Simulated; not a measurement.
# Be2Ag3F: a trial structure relaxed, part 2 of 3

The task: take a trial cell of Be2Ag3F to zero force and stress.

DFT PBE, scalar-relativistic, plane waves, PAW.

## (4) Rough relaxation on the coarse mesh

The input, input.yaml:

```yaml
crystal:
  lattice:
    - [5.40026349, 0.0, 0.0]
    - [-2.70013174, 4.67676537, 0.0]
    - [0.0, 0.0, 3.37919053]
  atoms:
    - { symbol: Be, position: [0.33333333, 0.66666667, 0.0] }
    - { symbol: Be, position: [0.66666667, 0.33333333, 0.0] }
    - { symbol: Ag, position: [0.5, 0.0, 0.5] }
    - { symbol: Ag, position: [0.5, 0.5, 0.5] }
    - { symbol: Ag, position: [0.0, 0.5, 0.5] }
    - { symbol: F, position: [0.0, 0.0, 0.0] }
basis:
  ecutwfc: 420
kpoints:
  mp_grid: { grid: [6, 6, 6] }
hamiltonian:
  xc: pbe
scf:
  occupations: { method: gaussian, width: 0.1 }
  lower_state_search: "off"
output:
  forces: true
  stress: true
  eigenvalues: true
relax:
  adjacent_minimum: "off"
  f_tol: 0.04
  max_steps: 70
  cell: { stress_tol: 0.4 }
```

Run with:

```console
$ dft run input.yaml --threads 1 --pin off --max-ram 2048MiB --backend cpu --events-out ev --progress --plain --runs-dir out
```

Standard output:

```text
Warning: RAYON_NUM_THREADS=1 ignored (pool sized by the plan → 1); use --threads N
Engine: dft, x86_64-unknown-linux-gnu
Pseudopotentials: kind: paw
Pseudopotential: Be, paw, valence charge 2, recommended cutoff 420 eV (normal), Be.paw
Pseudopotential: Ag, paw, valence charge 19, recommended cutoff 420 eV (normal), Ag.paw
Pseudopotential: F, paw, valence charge 7, recommended cutoff 420 eV (normal), F.paw
Functional definition: PBE
  parameter kappa = 0.804
  parameter beta = 0.06672455060314922
  exchange = pbe_x(kappa = kappa, mu = beta*pi^2/3)
  correlation = pbe_c(beta = beta)
Crystal: 6 atoms, lattice volume = 85.344 Å³
Basis set: ecut = 420 eV, 1697 PW (Γ), exchange–correlation on 80×80×48 points (8 copies of the dense FFT grid, shifted against one another)
Bands: 41, of which v1, the nominal top of the filled ones, is band 34 counted from 1 (33 counted from 0)
Symmetry: 24 space group operations
Space group: P6/mmm (ITA 191), of the structure as read, at distance tolerance 4.4e-5 Å
k-points: 28 of 216
Non-local potential: Be, projectors of the file, l = 0: 2, l = 1: 2, l = 2: 1
Non-local potential: Ag, projectors of the file, l = 0: 3, l = 1: 2, l = 2: 2, l = 3: 1
Non-local potential: F, projectors of the file, l = 0: 2, l = 1: 2, l = 2: 1
PAW form: soft (Blöchl's): semilocal exchange-correlation on the pseudo side does not see the compensation charge
PAW one-centre angular grid: Be, 110 points (default); XC on 64 Gauss nodes
PAW one-centre angular grid: Ag, 590 points (default); XC on 64 Gauss nodes
PAW one-centre angular grid: F, 110 points (default); XC on 64 Gauss nodes
Initial density: superposition of atomic densities (neutral atoms: chi_scale 0, normalization atom), corrected by the library's trained network
Initial wavefunctions: pseudopotential atomic-orbital guess
Functional: x = pbe(κ = 0.804, μ = 0.2195149727645171), c = pbe(β = 0.06672455060314922)
SCF iter   1: F=—  HF=-23761.483686 eV  |F-HF|=—  |Δ(HF+E_count)|=         —  Δρ=8.75e-3  dr2=6.94e-2  ethr=1.77e-3  ⟨swp⟩=7.0  Hψ=4883  notcnv=0  defer=5
preconditioner: auto → LDOS  [metal: Δε(μ)=0.061 eV  Ē_g=9.827 eV  σ=0.100 eV  W_gap=0.32  n_scr=26 (ndim 8)  ℏωp=26.7 eV  f_vac=0.021  D(μ)=1.84/eV (n_scr^D=8)  β→1.0]
SCF iter   2: F=—  HF=-23761.476173 eV  |F-HF|=—  |Δ(HF+E_count)|=   7.51e-3  Δρ=4.66e-3  dr2=1.58e-2  ethr=1.02e-4  ⟨swp⟩=2.7  Hψ=2012  notcnv=0  defer=25
SCF iter   3: F=—  HF=-23761.473825 eV  |F-HF|=—  |Δ(HF+E_count)|=   2.35e-3  Δρ=2.17e-3  dr2=3.63e-3  ethr=2.33e-5  ⟨swp⟩=2.0  Hψ=1926  notcnv=0  defer=27
SCF iter   4: F=—  HF=-23761.472942 eV  |F-HF|=—  |Δ(HF+E_count)|=   8.83e-4  Δρ=5.29e-4  dr2=2.15e-4  ethr=5.34e-6  ⟨swp⟩=2.0  Hψ=1554  notcnv=0  defer=27
SCF iter   5: F=—  HF=-23761.472921 eV  |F-HF|=—  |Δ(HF+E_count)|=   2.14e-5  Δρ=8.32e-5  dr2=5.32e-6  ethr=3.16e-7  ⟨swp⟩=2.0  Hψ=1389  notcnv=0  defer=27
SCF iter   6: F=—  HF=-23761.472935 eV  |F-HF|=—  |Δ(HF+E_count)|=   1.39e-5  Δρ=2.10e-5  dr2=3.02e-7  ethr=7.83e-9  ⟨swp⟩=2.0  Hψ=1728  notcnv=0  defer=27
SCF iter   7: F=-23761.472935 eV  HF=-23761.472935 eV  |F-HF|=2.88e-9  |Δ(HF+E_count)|=   1.57e-7  Δρ=4.00e-6  dr2=1.34e-8  ethr=1.47e-10  ⟨swp⟩=8.8  Hψ=4809  notcnv=0
SCF 1 converged in 7 iterations: F = -23761.472935 eV  dr2 = 1.34e-8
relax step   1: F+E_penalty+E_count = -23761.47293485 eV  Δ(F+E_penalty+E_count) = +0.000e0 eV  max|allowed force component| = 3.874e-17 eV/Å  Δτ_max = 0.0000 Å  P = +12.599 GPa  Ω = 85.344 Å³  (7 SCF iters, dr2 threshold 1.00e-7 eV, accepted)
Crystal: 6 atoms, lattice volume = 93.978 Å³
Basis set: ecut = 420 eV, 1775 PW (Γ), exchange–correlation on 80×80×48 points (8 copies of the dense FFT grid, shifted against one another)
Initial density: handed on by an earlier stage of this run
Initial wavefunctions: those handed on with the density
iter 1 solved again at ethr=1.11e-3 eV; its pass at ethr=3.10e-3 eV (dr2=7.53e-1 eV) is discarded
SCF iter   1: F=—  HF=-23762.088859 eV  |F-HF|=—  |Δ(HF+E_count)|=         —  Δρ=2.31e-2  dr2=7.55e-1  ethr=1.11e-3  ⟨swp⟩=1.0  Hψ=5102  notcnv=0
preconditioner: auto → LDOS  [metal: Δε(μ)=0.069 eV  Ē_g=9.500 eV  σ=0.100 eV  W_gap=0.37  n_scr=26 (ndim 8)  ℏωp=25.4 eV  f_vac=0.031  D(μ)=1.72/eV (n_scr^D=8)  β→1.0]
SCF iter   2: F=—  HF=-23761.939024 eV  |F-HF|=—  |Δ(HF+E_count)|=   1.50e-1  Δρ=1.53e-2  dr2=1.60e-1  ethr=1.11e-3  ⟨swp⟩=2.2  Hψ=1973  notcnv=0
SCF iter   3: F=—  HF=-23761.917377 eV  |F-HF|=—  |Δ(HF+E_count)|=   2.16e-2  Δρ=8.81e-3  dr2=6.51e-2  ethr=2.35e-4  ⟨swp⟩=2.1  Hψ=2325  notcnv=0  defer=43
SCF iter   4: F=—  HF=-23761.902562 eV  |F-HF|=—  |Δ(HF+E_count)|=   1.48e-2  Δρ=2.94e-3  dr2=7.03e-3  ethr=9.58e-5  ⟨swp⟩=2.6  Hψ=1673  notcnv=0  defer=43
SCF iter   5: F=—  HF=-23761.901256 eV  |F-HF|=—  |Δ(HF+E_count)|=   1.31e-3  Δρ=4.93e-4  dr2=2.38e-4  ethr=1.03e-5  ⟨swp⟩=2.3  Hψ=1648  notcnv=0  defer=43
SCF iter   6: F=—  HF=-23761.901330 eV  |F-HF|=—  |Δ(HF+E_count)|=   7.41e-5  Δρ=5.96e-5  dr2=3.57e-6  ethr=3.50e-7  ⟨swp⟩=2.1  Hψ=1762  notcnv=0  defer=43
SCF iter   7: F=-23761.901331 eV  HF=-23761.901331 eV  |F-HF|=4.12e-8  |Δ(HF+E_count)|=   9.22e-7  Δρ=7.84e-6  dr2=7.80e-8  ethr=8.82e-10  ⟨swp⟩=9.4  Hψ=5014  notcnv=0
SCF 2 converged in 7 iterations: F = -23761.901331 eV  dr2 = 7.80e-8
relax step   2: F+E_penalty+E_count = -23761.90133091 eV  Δ(F+E_penalty+E_count) = -4.284e-1 eV  max|allowed force component| = 5.782e-18 eV/Å  Δτ_max = 0.0000 Å  P = +2.310 GPa  Ω = 93.978 Å³  energy of the carried Pulay correction = -1.042e-2 eV  (7 SCF iters, dr2 threshold 6.00e-7 eV, accepted)
Crystal: 6 atoms, lattice volume = 96.311 Å³
Basis set: ecut = 420 eV, 1867 PW (Γ), exchange–correlation on 80×80×48 points (8 copies of the dense FFT grid, shifted against one another)
iter 1 solved again at ethr=1.34e-4 eV; its pass at ethr=3.10e-3 eV (dr2=9.14e-2 eV) is discarded
SCF iter   1: F=—  HF=-23762.006733 eV  |F-HF|=—  |Δ(HF+E_count)|=         —  Δρ=7.87e-3  dr2=9.24e-2  ethr=1.34e-4  ⟨swp⟩=1.1  Hψ=5089  notcnv=0
preconditioner: auto → LDOS  [insulator: Δε(μ)=0.156 eV  Ē_g=9.175 eV  σ=0.100 eV  W_gap=0.56  n_scr=26 (ndim 8)  ℏωp=25.1 eV  f_vac=0.031  D(μ)=1.87/eV (n_scr^D=8)  ε∞_Penn≈8.5  β→1.0]
SCF iter   2: F=—  HF=-23761.988929 eV  |F-HF|=—  |Δ(HF+E_count)|=   1.78e-2  Δρ=5.18e-3  dr2=2.15e-2  ethr=1.34e-4  ⟨swp⟩=2.0  Hψ=1925  notcnv=0
SCF iter   3: F=—  HF=-23761.986721 eV  |F-HF|=—  |Δ(HF+E_count)|=   2.21e-3  Δρ=3.48e-3  dr2=1.05e-2  ethr=3.16e-5  ⟨swp⟩=2.1  Hψ=2169  notcnv=0  defer=2
SCF iter   4: F=—  HF=-23761.984448 eV  |F-HF|=—  |Δ(HF+E_count)|=   2.27e-3  Δρ=1.38e-3  dr2=1.76e-3  ethr=1.54e-5  ⟨swp⟩=2.2  Hψ=1768  notcnv=0  defer=2
SCF iter   5: F=—  HF=-23761.984047 eV  |F-HF|=—  |Δ(HF+E_count)|=   4.01e-4  Δρ=3.00e-4  dr2=8.58e-5  ethr=2.59e-6  ⟨swp⟩=2.8  Hψ=1819  notcnv=0  defer=2
SCF iter   6: F=—  HF=-23761.984302 eV  |F-HF|=—  |Δ(HF+E_count)|=   2.55e-4  Δρ=3.40e-5  dr2=1.04e-6  ethr=1.26e-7  ⟨swp⟩=2.4  Hψ=1950  notcnv=0  defer=2
SCF iter   7: F=-23761.984302 eV  HF=-23761.984302 eV  |F-HF|=3.86e-9  |Δ(HF+E_count)|=   1.64e-8  Δρ=3.36e-6  dr2=8.27e-9  ethr=8.82e-10  ⟨swp⟩=7.4  Hψ=4620  notcnv=0
SCF 3 converged in 7 iterations: F = -23761.984302 eV  dr2 = 8.27e-9
relax step   3: F+E_penalty+E_count = -23761.98430212 eV  Δ(F+E_penalty+E_count) = -8.297e-2 eV  max|allowed force component| = 6.939e-18 eV/Å  Δτ_max = 0.0000 Å  P = +0.122 GPa  Ω = 96.311 Å³  energy of the carried Pulay correction = -1.320e-2 eV  (7 SCF iters, dr2 threshold 6.00e-7 eV, accepted)
[... 10 lines left out ...]
relax step   4: F+E_penalty+E_count = -23761.98871824 eV  Δ(F+E_penalty+E_count) = -4.416e-3 eV  max|allowed force component| = 3.855e-18 eV/Å  Δτ_max = 0.0000 Å  P = -0.038 GPa  Ω = 96.470 Å³  energy of the carried Pulay correction = -1.342e-2 eV  (5 SCF iters, dr2 threshold 6.00e-7 eV, accepted)
[... 11 lines left out ...]
relax step   5: F+E_penalty+E_count = -23762.02442693 eV  Δ(F+E_penalty+E_count) = -3.571e-2 eV  max|allowed force component| = 4.626e-18 eV/Å  Δτ_max = 0.0000 Å  P = +0.497 GPa  Ω = 96.470 Å³  stress off target by 1.05e0 GPa  SCF on the basis re-selected at this cell (its energy is not comparable with the rows above)  (6 SCF iters)
[... 12 lines left out ...]
relax step   6: F+E_penalty+E_count = -23762.02650773 eV  Δ(F+E_penalty+E_count) = -2.081e-3 eV  max|allowed force component| = 9.637e-19 eV/Å  Δτ_max = 0.0000 Å  P = +0.007 GPa  Ω = 97.141 Å³  energy of the carried Pulay correction = -7.726e-4 eV  (6 SCF iters, dr2 threshold 6.00e-7 eV, accepted)
Basis set: ecut = 420 eV, 1867 PW (Γ), exchange–correlation on 80×80×54 points (8 copies of the dense FFT grid, shifted against one another)
iter 1 solved again at ethr=7.12e-7 eV; its pass at ethr=3.10e-3 eV (dr2=4.84e-4 eV) is discarded
SCF iter   1: F=—  HF=-23762.027406 eV  |F-HF|=—  |Δ(HF+E_count)|=         —  Δρ=5.14e-5  dr2=3.71e-7  ethr=7.12e-7  ⟨swp⟩=2.9  Hψ=7344  notcnv=0
eigensolver tolerance schedule: the retry pair's looser diagonalisation over-reported the residual by 1305.94 of it (diagonalisation noise at 0.43 of the residual, at the tolerance the schedule requests for it); recorded, not acted on — ethr = c·dr2/N_el stays at c = 1.0e-1
preconditioner: auto → LDOS  [metal: Δε(μ)=0.050 eV  Ē_g=8.990 eV  σ=0.100 eV  W_gap=0.27  n_scr=26 (ndim 8)  ℏωp=25.0 eV  f_vac=0.031  D(μ)=2.54/eV (n_scr^D=20)  β→1.0]
SCF iter   2: F=—  HF=-23762.027347 eV  |F-HF|=—  |Δ(HF+E_count)|=   5.84e-5  Δρ=1.95e-5  dr2=2.09e-7  ethr=5.45e-10  ⟨swp⟩=3.3  Hψ=2629  notcnv=0
SCF iter   3: F=—  HF=-23762.027347 eV  |F-HF|=—  |Δ(HF+E_count)|=   4.16e-8  Δρ=4.87e-6  dr2=1.96e-8  ethr=3.07e-10  ⟨swp⟩=2.0  Hψ=1755  notcnv=0
SCF iter   4: F=—  HF=-23762.027347 eV  |F-HF|=—  |Δ(HF+E_count)|=   1.58e-9  Δρ=2.64e-6  dr2=6.25e-9  ethr=2.88e-11  ⟨swp⟩=2.0  Hψ=2003  notcnv=0
SCF iter   5: F=-23762.027347 eV  HF=-23762.027347 eV  |F-HF|=1.21e-9  |Δ(HF+E_count)|=   1.07e-9  Δρ=1.25e-6  dr2=1.35e-9  ethr=5.65e-12  ⟨swp⟩=4.8  Hψ=3939  notcnv=0
SCF 7 converged in 5 iterations: F = -23762.027347 eV  dr2 = 1.35e-9
relax step   7: F+E_penalty+E_count = -23762.02734731 eV  Δ(F+E_penalty+E_count) = -8.396e-4 eV  max|allowed force component| = 7.710e-19 eV/Å  Δτ_max = 0.0000 Å  P = +0.008 GPa  Ω = 97.141 Å³  stress off target by 1.81e-1 GPa  SCF on the basis re-selected at this cell (its energy is not comparable with the rows above)  (5 SCF iters)
basis re-selected at this cell: Δ(F+E_penalty+E_count) = -8.396e-4 eV, ΔP = +0.001 GPa vs the last step (what re-selecting the basis moved, of the pressure what is left beyond the Pulay correction that the steps carried, after the strain that the cell walked since its last selection, with what the two solves' SCF thresholds leave and, on support functions, any second-order correction that the steps lacked; it is no measure of the basis error at this ecutwfc). The dense FFT grid was sized anew with the basis: this SCF ran on 40×40×27 points, the steps before it on 40×40×25, so part of this shift can come from that change (see relax.cell in the input reference). This SCF's stress stands 1.81e-1 GPa from its target on what of the cell is left free (relax.cell.stress_tol is 4.00e-1 GPa) and its largest allowed force component is 7.71e-19 eV/Å (relax.f_tol is 4.00e-2 eV/Å): within both
SCF converged after 5 iterations
Free energy (F): -23762.027347 eV
Harris-Foulkes:  -23762.027347 eV  (|F-HF|=1.21e-9)
Internal energy: -23762.014647 eV  (E = F + TS)
E sigma→0 (E₀):  -23762.020997 eV
Entropy (-TS):   -0.012700 eV (-2.117 meV/atom)
Fermi energy:    9.746858 eV
--- Per-component energies (eV) ---
  E_band       = -1127.469497
  E_kinetic    = 1817.424117
  E_local      = -9907.004718  (includes V_loc(G=0)·N_el)
  E_nonlocal   = 319.505234
  E_hartree    = 4392.043342
  E_xc         = -670.282561
  E_vxc        = -843.713505  (∫ρ·V_xc dr)
  E_paw        = -12021.586451  (= ΣΔE_a)
  E_vpaw       = -1297.767527  (= ΣTr[D̂ρ^β])
  E_aug_tail   = 0.002887  (compensation charges beyond the density's cutoff)
  E_ewald      = -7692.116497
  E_smearing   = -0.012700  (= −TS)
  E_closure    = -0.000000  (closes the sum)
  Σ components = -23762.027347   (vs F -23762.027347, Δ=0.00e0)
--- Forces (eV/Å), atoms counted from 1 ---
  atom   1  Be     0.00000000     0.00000000     0.00000000
  atom   2  Be     0.00000000     0.00000000     0.00000000
  atom   3  Ag     0.00000000     0.00000000     0.00000000
  atom   4  Ag     0.00000000     0.00000000     0.00000000
  atom   5  Ag     0.00000000     0.00000000     0.00000000
  atom   6  F      0.00000000     0.00000000     0.00000000
  max |Σ_I F_I| component: 2.31e-18 eV/Å
--- Stress (GPa, compression-positive) ---
       -0.079178      -0.000000       0.000000
       -0.000000      -0.079178       0.000000
        0.000000       0.000000       0.181477
  P = ⅓ Tr σ = 0.0077 GPa (0.077 kbar)
--- Band table (eV; the first three rows and the last of 28) ---
  k-point 0: bands = ["-82.8200", "-82.8007", "-82.8007", "-46.4911", "-46.3723", "-46.3494", "-46.3494", "-46.3168", "-46.3168", "-46.1067", "-46.1067", "-46.0466", "-10.8876", "1.6100", "2.9878", "3.3633", "3.6452", "3.6452", "4.3621", "4.3621", "4.6375", "4.6375", "4.8610", "5.5686", "5.5686", "5.7047", "5.8502", "5.8502", "6.8085", "7.0521", "7.0521", "7.3335", "7.7348", "10.7060", "10.7060", "10.7267", "11.9317", "11.9317", "16.7839", "17.2099", "18.3844"]
  k-point 1: bands = ["-82.8200", "-82.8007", "-82.8007", "-46.4911", "-46.3729", "-46.3502", "-46.3502", "-46.3168", "-46.3168", "-46.1067", "-46.1067", "-46.0466", "-10.8822", "1.7349", "2.8809", "3.5343", "3.6673", "3.6673", "4.4764", "4.4764", "4.5986", "4.5986", "4.8261", "5.5266", "5.5266", "5.6824", "5.8569", "5.8569", "6.8090", "7.2257", "7.2257", "7.6022", "7.6622", "9.7963", "10.5713", "10.5713", "12.2540", "12.2540", "15.8820", "17.6137", "17.6410"]
  k-point 2: bands = ["-82.8200", "-82.8007", "-82.8007", "-46.4910", "-46.3744", "-46.3516", "-46.3516", "-46.3167", "-46.3167", "-46.1066", "-46.1066", "-46.0465", "-10.8715", "1.9456", "2.6896", "3.7019", "3.7019", "4.1257", "4.2070", "4.2070", "4.8201", "5.1702", "5.1702", "5.4479", "5.4479", "5.6384", "5.8821", "5.8821", "6.8102", "7.0946", "7.5135", "7.5135", "8.1693", "8.4661", "10.1644", "10.1644", "13.1225", "13.1225", "14.4928", "15.6489", "15.6489"]
  k-point 27: bands = ["-82.8103", "-82.8103", "-82.8007", "-46.3990", "-46.3990", "-46.3637", "-46.3637", "-46.3523", "-46.3014", "-46.1221", "-46.0820", "-46.0820", "-10.8659", "3.3249", "3.3249", "3.5656", "3.5656", "4.0886", "4.5290", "4.8271", "4.8271", "4.9257", "4.9636", "4.9636", "5.3196", "5.3821", "5.3821", "5.7805", "6.9323", "6.9323", "7.1602", "7.1602", "7.1985", "8.8124", "8.8124", "9.9569", "11.4661", "15.2543", "15.2543", "16.0577", "16.0577"]
--- Relaxed structure (5 steps of the walk, 5 accepted, 2 SCFs on fresh bases) ---
  F+E_penalty+E_count = -23762.02734731 eV   max|allowed force component| = 7.710e-19 eV/Å   (the final SCF, on the basis selected at the relaxed cell)
  cell:  # Å, volume = 97.1406 Å³
    - [5.464313346969279, -2.9209897892775412e-9, 0.0]
    - [-2.732156670954988, 4.732234174174263, 0.0]
    - [0.0, 0.0, 3.756636256181847]
  atoms:
    - { symbol: Be, position: [0.3333333333333333, 0.6666666666666666, 0.0] }
    - { symbol: Be, position: [0.6666666666666666, 0.33333333333333326, 0.0] }
    - { symbol: Ag, position: [0.5, -5.169878828456423e-26, 0.49999999999999994] }
    - { symbol: Ag, position: [0.5, 0.5, 0.49999999999999994] }
    - { symbol: Ag, position: [-2.7755575615628914e-17, 0.5, 0.49999999999999994] }
    - { symbol: F, position: [1.0837097287283516e-35, 4.3468634651848057e-35, 0.0] }
```

Wall time 41 s (1 thread of Intel Xeon Platinum 8259CL at 2.50GHz (Skylake/Cascade Lake), shared host); peak memory 0.48 GiB.

Step by step:

```
step  energy from step 1 (eV/cell)  largest force component (eV/Å)  pressure (GPa)  volume (Å³)
   1                        0.0000                          0.0000           12.60        85.34
   2                       -0.4284                          0.0000            2.31        93.98
   3                       -0.5114                          0.0000            0.12        96.31
   4                       -0.5158                          0.0000           -0.04        96.47
   5                       -0.5515                          0.0000            0.50        96.47
   6                       -0.5536                          0.0000            0.01        97.14
   7                       -0.5544                          0.0000            0.01        97.14
```

Step 1 is the start. Steps 5, 7 each repeat the geometry before them on a plane-wave basis chosen anew, so the energy can jump there without any move.

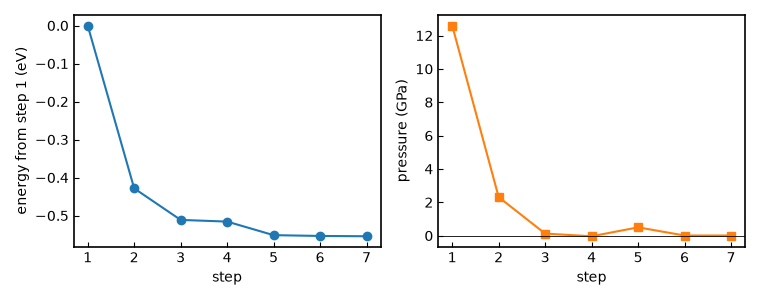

Energy and pressure along the relaxation.

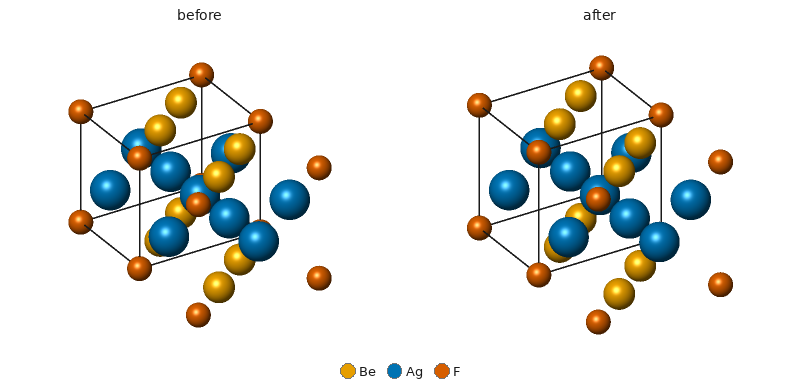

The structure before (left) and after (right) the relaxation, drawn at the same scale.

|  | before | after | change |
| --- | --- | --- | --- |
| a (Å) | 5.400 | 5.464 | +1.2 % |
| b (Å) | 5.400 | 5.464 | +1.2 % |
| c (Å) | 3.379 | 3.757 | +11.2 % |
| volume (Å³/atom) | 14.22 | 16.19 | +13.8 % |
| shortest distance (Å) | 2.299 | 2.453 | +6.7 % |
| space group (0.01 Å) | P6/mmm | P6/mmm | same |

The run keeps the 24 symmetry operations of the start, so it could not have lowered the symmetry.

## (5) Spin check on a coarse mesh

The input, input.yaml:

```yaml
crystal:
  lattice:
    - [5.464313347, 0.0, 0.0]
    - [-2.7321566735, 4.7322341727, 0.0]
    - [0.0, 0.0, 3.7566362562]
  atoms:
    - { symbol: Be, position: [0.3333333333, 0.6666666667, 0.0] }
    - { symbol: Be, position: [0.6666666667, 0.3333333333, 0.0] }
    - { symbol: Ag, position: [0.5, 0.0, 0.5], spin: 1.0 }
    - { symbol: Ag, position: [0.5, 0.5, 0.5], spin: 1.0 }
    - { symbol: Ag, position: [0.0, 0.5, 0.5], spin: 1.0 }
    - { symbol: F, position: [0.0, 0.0, 0.0] }
basis:
  ecutwfc: 420
kpoints:
  mp_grid: { grid: [6, 6, 4] }
hamiltonian:
  xc: pbe
scf:
  occupations: { method: gaussian, width: 0.1 }
  lower_state_search: "off"
output:
  forces: true
  stress: true
  eigenvalues: true
  populations: true
magnetization:
  spin_polarized: true
```

Run with:

```console
$ dft run input.yaml --threads 1 --pin off --max-ram 2048MiB --backend cpu --events-out ev --progress --plain --runs-dir out
```

Standard output, shortened:

```text
[...]
SCF converged after 15 iterations
Magnetization: 0.0000 μB (34.0000 up, 34.0000 down)
Absolute magnetization: 0.0000 μB (∫|ρ↑−ρ↓|, with the PAW one-centre terms)
Spin contamination: 0.0000 ħ² per cell (⟨S²⟩ above its minimum at these occupations)
[...]
        0.000000       0.000000       0.575888
  P = ⅓ Tr σ = -0.1509 GPa (-1.509 kbar)
--- Band table (eV; the first three rows and the last of 42) ---
[...]
--- Löwdin populations: 6 sites ---
  site symbol       q [e]    m [muB]
     0     Be      1.1438     0.0000
     1     Be      1.1438     0.0000
     2     Ag     18.9395     0.0000
     3     Ag     18.9395     0.0000
     4     Ag     18.9395     0.0000
     5      F      7.6833    -0.0000
  spilling = 0.017803 (of n_electrons = 68.000000)
```

Run time: 17 s. Hardware: 1 thread of Intel Xeon Platinum 8259CL at 2.50GHz (Skylake/Cascade Lake), shared host; peak memory 0.49 GiB.

Per atom:

```
atom  Löwdin electrons
 Be1              1.14
 Be2              1.14
 Ag3             18.94
 Ag4             18.94
 Ag5             18.94
  F6              7.68
```

The Löwdin counts miss 1.21 of the 68 electrons, which the atomic orbitals do not span, so they are no charges.

The same cell is solved with trial moments on Ag. The largest site moment that stays is 0.00 μB and the cell's total 0.00 μB. The workflow keeps spin only above 0.25 μB on a site, so the next run goes without spin.

(Continued in part 3 of 3.)
